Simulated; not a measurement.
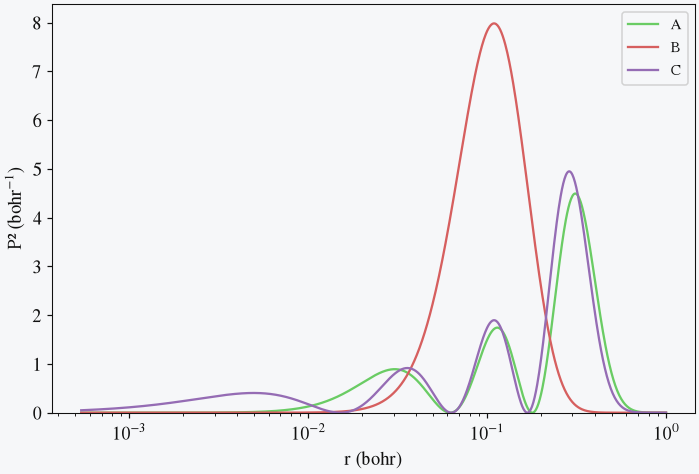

The Np⁵⁰⁺ ion; electrons: [Kr] 4d7 (open shells shared over both j by 2j + 1). Theory: Dirac Kohn-Sham, PBE, spin-unpolarised, spherical densities, point nucleus (computed with the in-house radial solver).

```
Z 93
configuration [Kr] 4d7
relativity Dirac
functional pbe,pbe
spin unpolarised
j_filling average
nucleus point
c 137.035999084
```

The plot shows the radial probability densities P² (large components) of 3d3/2, 4p3/2 and 4s.

Q: Which curve belongs to which orbital?

Answer: A is 4p3/2; B is 3d3/2; C is 4s. 3d3/2: outer maximum at 0.109 bohr, ⟨r⟩ = 0.131 bohr, 0 nodes, eigenvalue −6235 eV; 4s: outer maximum at 0.288 bohr, ⟨r⟩ = 0.293 bohr, 3 nodes, eigenvalue −3624 eV; 4p3/2: outer maximum at 0.311 bohr, ⟨r⟩ = 0.316 bohr, 2 nodes, eigenvalue −3162 eV.

Run time: the run behind this took 0.1 s (wall time) on one thread (processor not recorded).
